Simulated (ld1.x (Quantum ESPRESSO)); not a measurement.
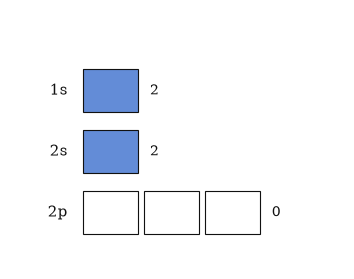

The valence shells of the reference configuration: a box for each of the 2l + 1 orbitals, shaded by the share of the shell that is filled, with the electron count at the right.

## Run report: Be, pseudopotential generation (part 1 of 2)

Beryllium (Be, Z = 4), core none, reference valence 1s2 2s2 2p0, valence charge 4. Computed at this level: RRKJ potential, LDA (PZ), scalar-relativistic, made with ld1.x (Quantum ESPRESSO) 7.5.

**The input**
```
 &input
   title='Be', zed=4., rel=1, dft='PZ', iswitch=3,
   config='[He] 2s2 2p0 3d-2',
   nld=3, rlderiv=4.55, eminld=-10.0, emaxld=5.0, deld=0.04
 /
 &inputp
   pseudotype=2, tm=.false., rho0=0.01, lloc=1,
   nlcc=.false.,
   file_pseudopw='Be.UPF', file_wfcaegen='ae.wfc', file_wfcncgen='nc.wfc', file_beta='beta', file_chi='chi'
 /
3
1S  1  0   2.00   0.00  0.35  0.35  0.0
3D  3  2  -2.00   0.05  3.96  3.96  0.0
2P  2  1   0.00   0.00  4.20  4.20  0.0
 &test
   configts(1)='1s2 2s2 2p0'
 /
```

**Input of the test run**
```
 &input
   title='Be', zed=4., rel=1, dft='PZ', iswitch=2,
   config='[He] 2s2 2p0 3d-2'
 /
 &test
   file_pseudo='Be.UPF', nconf=10,
   configts(1)='1s2 2s2 2p0',
   configts(2)='1s2 2s1 2p0',
   configts(3)='1s2 2s0 2p0',
   configts(4)='1s2 2s1.5 2p0',
   configts(5)='1s2 2s0 2p1',
   configts(6)='1s2 2s1 2p1',
   configts(7)='1s1 2s2 2p0',
   configts(8)='1s2 2s0 2p2',
   configts(9)='1s2 2s1 2p0', lsdts(9)=1,
   configts(10)='1s2 2s1.5 2p0', lsdts(10)=1
 /
```

Launched with:
```bash
ld1.x < Be.in > Be.out
```

**Log**
```
     Program LD1 v.7.5
     --------------------------- All-electron run ----------------------------

     Be
     scalar relativistic calculation

     atomic number is  4.00
     dft =PZ   lsd =0 sic =0 latt =0  beta=0.20 tr2=1.0E-14
     Exchange-correlation= PZ
                           (   1   1   0   0   0   0   0)
     mesh =1041 r(mesh) = 100.85720 a.u. xmin = -7.00 dx = 0.01250
     1 Ry =  13.60569312 eV, c = 137.03599908

     n l     nl                  e(Ry)          e(Ha)          e(eV)
     1 0     1S 1( 2.00)        -7.7125        -3.8562      -104.9335
     2 0     2S 1( 2.00)        -0.4121        -0.2060        -5.6064
     2 1     2P 1( 0.00)        -0.1547        -0.0774        -2.1049

     final scf error:  7.2E-15 reached in  16 iterations

     Etot =     -28.897989 Ry,     -14.448994 Ha,    -393.177164 eV

     Ekin =      28.634098 Ry,      14.317049 Ha,     389.586755 eV
     Encl =     -66.736988 Ry,     -33.368494 Ha,    -908.002985 eV
     Eh   =      14.233804 Ry,       7.116902 Ha,     193.660766 eV
     Exc  =      -5.028902 Ry,      -2.514451 Ha,     -68.421700 eV

     normalization and overlap integrals

     s(1S/1S) =  1.000000  <r> =   0.4250  <r2> =    0.2465  r(max) =   0.2695
     s(2S/2S) =  1.000000  <r> =   2.6188  <r2> =    8.2506  r(max) =   2.0415
     s(2P/2P) =  1.000000  <r> =   3.1841  <r2> =   12.9147  r(max) =   2.2846

     ------------------------ End of All-electron run ------------------------

     --------------------- Generating NC pseudopotential ---------------------

      Generating local pot.: lloc=1, matching radius rcloc =   4.2000

      Wfc   1S  rcut= 0.346  Estimated cut-off energy=      379.70 Ry
      Using 4 Bessel functions for this wfc, rho(0) = 0.010
      This function has    0 nodes for 0 < r <    0.346

      Wfc   3D  rcut= 4.010  Estimated cut-off energy=       13.84 Ry
      This function has    0 nodes for 0 < r <    4.010

     ------------------- End of pseudopotential generation -------------------

     --------------------------- All-electron run ----------------------------

     Be
     scalar relativistic calculation

     atomic number is  4.00
     dft =PZ   lsd =0 sic =0 latt =0  beta=0.20 tr2=1.0E-14
     Exchange-correlation= PZ
                           (   1   1   0   0   0   0   0)
     mesh =1041 r(mesh) = 100.85720 a.u. xmin = -7.00 dx = 0.01250
     1 Ry =  13.60569312 eV, c = 137.03599908

     n l     nl                  e(Ry)          e(Ha)          e(eV)
     1 0     1S 1( 2.00)        -7.7125        -3.8562      -104.9335
     2 0     2S 1( 2.00)        -0.4121        -0.2060        -5.6064
     2 1     2P 1( 0.00)        -0.1547        -0.0774        -2.1049

     final scf error:  7.2E-15 reached in  16 iterations

     Etot =     -28.897989 Ry,     -14.448994 Ha,    -393.177164 eV

     Ekin =      28.634098 Ry,      14.317049 Ha,     389.586755 eV
     Encl =     -66.736988 Ry,     -33.368494 Ha,    -908.002985 eV
     Eh   =      14.233804 Ry,       7.116902 Ha,     193.660766 eV
     Exc  =      -5.028902 Ry,      -2.514451 Ha,     -68.421700 eV

     normalization and overlap integrals

     s(1S/1S) =  1.000000  <r> =   0.4250  <r2> =    0.2465  r(max) =   0.2695
     s(2S/2S) =  1.000000  <r> =   2.6188  <r2> =    8.2506  r(max) =   2.0415
     s(2P/2P) =  1.000000  <r> =   3.1841  <r2> =   12.9147  r(max) =   2.2846

     ------------------------ End of All-electron run ------------------------

     Computing logarithmic derivative in   4.57211

       Warning: n=1, l=0 expected 0 nodes, found 1
       Setting wfc to zero for this iteration
       (This warning will only be printed once per wavefunction)

       Warning: n=2, l=0 expected 1 nodes, found 2
       Setting wfc to zero for this iteration
       (This warning will only be printed once per wavefunction)

     Computing logarithmic derivative in   4.57211
     Computing the partial wave expansion
     R is outside the sphere for l=    0 j= 0.00
       no projector for channel:   1
     R is outside the sphere for l=    2 j= 0.00

     ---------------------- Testing the pseudopotential ----------------------

     Be
     scalar relativistic calculation

     atomic number is  4.00   valence charge is  4.00
     dft =PZ   lsd =0 sic =0 latt =0  beta=0.20 tr2=1.0E-14
     mesh =1041 r(mesh) = 100.85720 xmin = -7.00 dx = 0.01250

     n l     nl             e AE (Ry)        e PS (Ry)    De AE-PS (Ry)
     1 0     1S   1( 2.00)       -7.71247       -7.71247        0.00000
     2 0     2S   1( 2.00)       -0.41206       -0.46697        0.05491  !
     2 1     2P   1( 0.00)       -0.15470       -0.15470        0.00000

     eps = 4.9E-15  iter = 17

     Etot =     -28.897989 Ry,     -14.448994 Ha,    -393.177164 eV
     Etotps =   -28.871723 Ry,     -14.435861 Ha,    -392.819798 eV

     Ekin =      36.802011 Ry,      18.401005 Ha,     500.716863 eV
     Encl =     -28.407009 Ry,     -14.203505 Ha,    -386.497052 eV
     Ehrt =      14.079445 Ry,       7.039722 Ha,     191.560602 eV
     Ecxc =      -4.975096 Ry,      -2.487548 Ha,     -67.689631 eV
     Epseu=     -46.371072 Ry,     -23.185536 Ha,    -630.910579 eV

     ---------------------- End of pseudopotential test ----------------------
```

**Output of the test run (extracts)**
```
     ---------------------- Testing the pseudopotential ----------------------

     Be
     scalar relativistic calculation

     atomic number is  4.00   valence charge is  4.00
     dft =PZ   lsd =0 sic =0 latt =0  beta=0.20 tr2=1.0E-14
     mesh =1041 r(mesh) = 100.85720 xmin = -7.00 dx = 0.01250

     n l     nl             e AE (Ry)        e PS (Ry)    De AE-PS (Ry)
     1 0     1S   1( 2.00)       -7.71247       -7.71247        0.00000
     2 0     2S   1( 2.00)       -0.41206       -0.46697        0.05491  !
     2 1     2P   1( 0.00)       -0.15470       -0.15470        0.00000

     eps = 5.9E-15  iter = 22

     Etot =     -28.897989 Ry,     -14.448994 Ha,    -393.177164 eV
     Etotps =   -28.871723 Ry,     -14.435861 Ha,    -392.819798 eV

     Ekin =      36.802011 Ry,      18.401005 Ha,     500.716867 eV
     Encl =     -28.407009 Ry,     -14.203505 Ha,    -386.497052 eV
     Ehrt =      14.079445 Ry,       7.039722 Ha,     191.560602 eV
     Ecxc =      -4.975096 Ry,      -2.487548 Ha,     -67.689631 eV
     Epseu=     -46.371073 Ry,     -23.185536 Ha,    -630.910584 eV

     ---------------------- End of pseudopotential test ----------------------

     ---------------------- Testing the pseudopotential ----------------------

     Be
     scalar relativistic calculation

     atomic number is  4.00   valence charge is  4.00
     dft =PZ   lsd =0 sic =0 latt =0  beta=0.20 tr2=1.0E-14
     mesh =1041 r(mesh) = 100.85720 xmin = -7.00 dx = 0.01250

     n l     nl             e AE (Ry)        e PS (Ry)    De AE-PS (Ry)
     1 0     1S   1( 2.00)       -8.55616       -8.58295        0.02679  !
     2 0     2S   1( 1.00)       -1.00307       -1.08276        0.07969  !
     2 1     2P   1( 0.00)       -0.72203       -0.72652        0.00448

     eps = 1.2E-15  iter = 12

     Etot =     -28.198300 Ry,     -14.099150 Ha,    -383.657415 eV
     Etotps =   -28.102599 Ry,     -14.051299 Ha,    -382.355337 eV
     dEtot_ae =       0.699689 Ry
     dEtot_ps =       0.769124 Ry,   Delta E=      -0.069435 Ry

     Ekin =      36.093294 Ry,      18.046647 Ha,     491.074280 eV
     Encl =     -24.871180 Ry,     -12.435590 Ha,    -338.389645 eV
     Ehrt =      11.280469 Ry,       5.640235 Ha,     153.478601 eV
     Ecxc =      -4.513349 Ry,      -2.256674 Ha,     -61.407239 eV
     Epseu=     -46.091833 Ry,     -23.045916 Ha,    -627.111334 eV

     ---------------------- End of pseudopotential test ----------------------

     ---------------------- Testing the pseudopotential ----------------------

     Be
     scalar relativistic calculation

     atomic number is  4.00   valence charge is  4.00
     dft =PZ   lsd =0 sic =0 latt =0  beta=0.20 tr2=1.0E-14
     mesh =1041 r(mesh) = 100.85720 xmin = -7.00 dx = 0.01250

     n l     nl             e AE (Ry)        e PS (Ry)    De AE-PS (Ry)
     1 0     1S   1( 2.00)       -9.61319       -9.59628       -0.01691  !
     2 0     2S   1( 0.00)       -1.49557       -1.49557        0.00000
     2 1     2P   1( 0.00)       -1.24185       -1.24185        0.00000

     eps = 8.7E-30  iter = 91

     Etot =     -26.891599 Ry,     -13.445800 Ha,    -365.878846 eV
     Etotps =   -19.192556 Ry,      -9.596278 Ha,    -261.128024 eV
     dEtot_ae =       2.006389 Ry
     dEtot_ps =       9.679167 Ry,   Delta E=      -7.672777 Ry

     Ekin =     -19.192556 Ry,      -9.596278 Ha,    -261.128024 eV
     Encl =       0.000000 Ry,       0.000000 Ha,       0.000000 eV
     Ehrt =       0.000000 Ry,       0.000000 Ha,       0.000000 eV
     Ecxc =       0.000000 Ry,       0.000000 Ha,       0.000000 eV

     ---------------------- End of pseudopotential test ----------------------

     ---------------------- Testing the pseudopotential ----------------------

     Be
     scalar relativistic calculation

     atomic number is  4.00   valence charge is  4.00
     dft =PZ   lsd =0 sic =0 latt =0  beta=0.20 tr2=1.0E-14
     mesh =1041 r(mesh) = 100.85720 xmin = -7.00 dx = 0.01250

     n l     nl             e AE (Ry)        e PS (Ry)    De AE-PS (Ry)
     1 0     1S   1( 2.00)       -8.10437       -8.12412        0.01975  !
     2 0     2S   1( 1.50)       -0.69572       -0.76622        0.07050  !
     2 1     2P   1( 0.00)       -0.42180       -0.42784        0.00604  !

     eps = 8.3E-15  iter = 15

     Etot =     -28.622251 Ry,     -14.311126 Ha,    -389.425569 eV
     Etotps =   -28.564412 Ry,     -14.282206 Ha,    -388.638618 eV
     dEtot_ae =       0.275737 Ry
     dEtot_ps =       0.307311 Ry,   Delta E=      -0.031574 Ry

     Ekin =      36.507700 Ry,      18.253850 Ha,     496.712562 eV
     Encl =     -26.735905 Ry,     -13.367952 Ha,    -363.760517 eV
     Ehrt =      12.664595 Ry,       6.332297 Ha,     172.310589 eV
     Ecxc =      -4.748052 Ry,      -2.374026 Ha,     -64.600538 eV
     Epseu=     -46.252749 Ry,     -23.126375 Ha,    -629.300715 eV

     ---------------------- End of pseudopotential test ----------------------

     ---------------------- Testing the pseudopotential ----------------------

     Be
     scalar relativistic calculation

     atomic number is  4.00   valence charge is  4.00
     dft =PZ   lsd =0 sic =0 latt =0  beta=0.20 tr2=1.0E-14
     mesh =1041 r(mesh) = 100.85720 xmin = -7.00 dx = 0.01250

     n l     nl             e AE (Ry)        e PS (Ry)    De AE-PS (Ry)
     1 0     1S   1( 2.00)       -8.58771       -8.67994        0.09222  !
     2 0     2S   1( 0.00)       -1.00840       -1.11032        0.10191  !
     2 1     2P   1( 1.00)       -0.72875       -0.75441        0.02565  !

     eps = 1.8E-16  iter = 12

     Etot =     -27.917963 Ry,     -13.958982 Ha,    -379.843243 eV
     Etotps =   -27.746582 Ry,     -13.873291 Ha,    -377.511483 eV
     dEtot_ae =       0.980025 Ry
     dEtot_ps =       1.125140 Ry,   Delta E=      -0.145115 Ry

     Ekin =      35.777009 Ry,      17.888504 Ha,     486.771004 eV
     Encl =     -24.542340 Ry,     -12.271170 Ha,    -333.915540 eV
     Ehrt =      11.037117 Ry,       5.518558 Ha,     150.167620 eV
     Ecxc =      -4.444577 Ry,      -2.222288 Ha,     -60.471549 eV
     Epseu=     -45.573791 Ry,     -22.786896 Ha,    -620.063018 eV

     ---------------------- End of pseudopotential test ----------------------

     ---------------------- Testing the pseudopotential ----------------------

     Be
     scalar relativistic calculation

     atomic number is  4.00   valence charge is  4.00
     dft =PZ   lsd =0 sic =0 latt =0  beta=0.20 tr2=1.0E-14
     mesh =1041 r(mesh) = 100.85720 xmin = -7.00 dx = 0.01250

     n l     nl             e AE (Ry)        e PS (Ry)    De AE-PS (Ry)
     1 0     1S   1( 2.00)       -7.80821       -7.85293        0.04472  !
     2 0     2S   1( 1.00)       -0.45138       -0.52334        0.07196  !
     2 1     2P   1( 1.00)       -0.19141       -0.20422        0.01281  !

     eps = 2.1E-15  iter = 16

     Etot =     -28.639324 Ry,     -14.319662 Ha,    -389.657850 eV
     Etotps =   -28.556050 Ry,     -14.278025 Ha,    -388.524854 eV
     dEtot_ae =       0.258665 Ry
     dEtot_ps =       0.315673 Ry,   Delta E=      -0.057008 Ry

     Ekin =      36.513824 Ry,      18.256912 Ha,     496.795886 eV
     Encl =     -27.878892 Ry,     -13.939446 Ha,    -379.311652 eV
     Ehrt =      13.658856 Ry,       6.829428 Ha,     185.838206 eV
     Ecxc =      -4.877542 Ry,      -2.438771 Ha,     -66.362336 eV
     Epseu=     -45.972296 Ry,     -22.986148 Ha,    -625.484957 eV

     ---------------------- End of pseudopotential test ----------------------

     ---------------------- Testing the pseudopotential ----------------------

     Be
     scalar relativistic calculation

     atomic number is  4.00   valence charge is  4.00
     dft =PZ   lsd =0 sic =0 latt =0  beta=0.20 tr2=1.0E-14
     mesh =1041 r(mesh) = 100.85720 xmin = -7.00 dx = 0.01250

     n l     nl             e AE (Ry)        e PS (Ry)    De AE-PS (Ry)
     1 0     1S   1( 1.00)      -10.98432      -11.14610        0.16178  !
     2 0     2S   1( 2.00)       -1.31510       -1.37510        0.06000  !
     2 1     2P   1( 0.00)       -1.04087       -0.96494       -0.07593  !

     eps = 4.5E-16  iter = 10

     Etot =     -19.584186 Ry,      -9.792093 Ha,    -266.456426 eV
     Etotps =   -19.467095 Ry,      -9.733548 Ha,    -264.863322 eV
     dEtot_ae =       9.313802 Ry
     dEtot_ps =       9.404628 Ry,   Delta E=      -0.090825 Ry

     Ekin =      22.135274 Ry,      11.067637 Ha,     301.165746 eV
     Encl =     -19.756364 Ry,      -9.878182 Ha,    -268.799029 eV
     Ehrt =       6.438444 Ry,       3.219222 Ha,      87.599495 eV
     Ecxc =      -2.785785 Ry,      -1.392893 Ha,     -37.902542 eV
     Epseu=     -25.498664 Ry,     -12.749332 Ha,    -346.926991 eV
```

(Continued in part 2.) Outcome of the run: generated; 1s isn't converged at 400 Ry in the Bessel test; the pseudo-atom misses its reference levels by up to 0.75 eV (2s, which has no pseudo-wave of its own); ld1.x warns of wrong node counts.

Cost: the run behind this took 1.3 s on one thread (processor not recorded).
